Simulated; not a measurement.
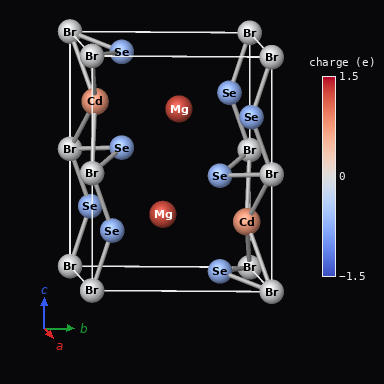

Crystal structure, ball-and-stick style, seen slightly off an axis. The frame is the simulation cell; atoms at its boundary are shown with their periodic copies. The atoms of this MgCdSe$_{3}$Br cell are coloured by their Bader charge.

Calculation details: unnamed code, DFT, PAW plane waves, r2SCAN; plane waves to 500 eV, a 9×5×4 sampling of the Brillouin zone, cold smearing of 0.28 eV, no spin polarisation.

**Which element is the most positive, and which the most negative?**

Most positive: Mg; most negative: Se. Charges: about Mg +1.2 e; Cd +0.7 e; Se -0.7 to -0.6 e; Br 0.0 e.

This is a generated cell, made by putting these elements into a known structure type (the compound may or may not exist in this form), not relaxed. It was run through an electronic-structure code as a DFT input.

At this level of theory the cell isn't at rest (compressed, at 6 GPa and forces up to 2.3 eV/Å), so its distances can differ from those at equilibrium, the more so the softer the solid.

Run time: the run behind this (12 atoms in its input) took 4.3 min (wall time) on one thread (processor not recorded). The program was a development build.
